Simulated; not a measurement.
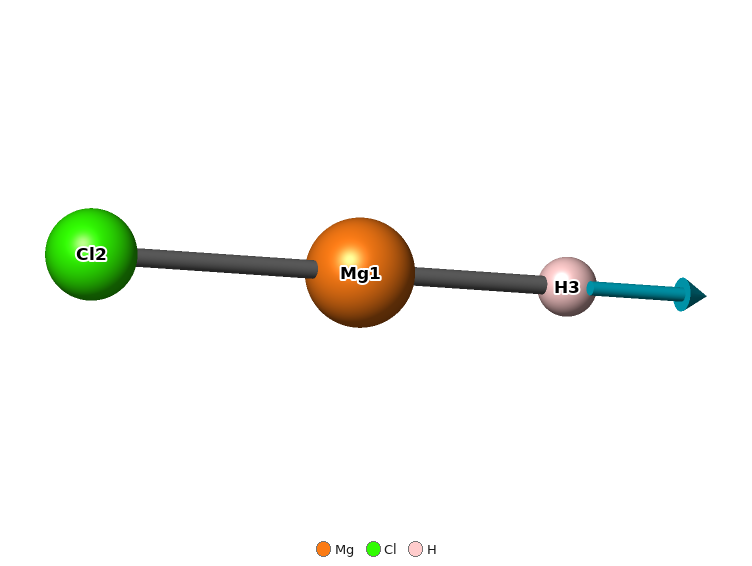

The arrows show one normal mode. Harmonic vibrations computed with RKS PBE0-D4/def2-TZVP at a stationary point of the same level.

What kind of motion is it?

Answer. Mostly Mg–H stretching.

Estimate its harmonic wavenumber.

Answer. 1670 cm⁻¹; it is mode 4 of 4 counted from the lowest.

Timing: the PBE0-D4/def2-TZVP vibrational analysis behind this (3 atoms in its input) needed 9 s (wall time) on 2 threads (processor not recorded). The program was a development build.
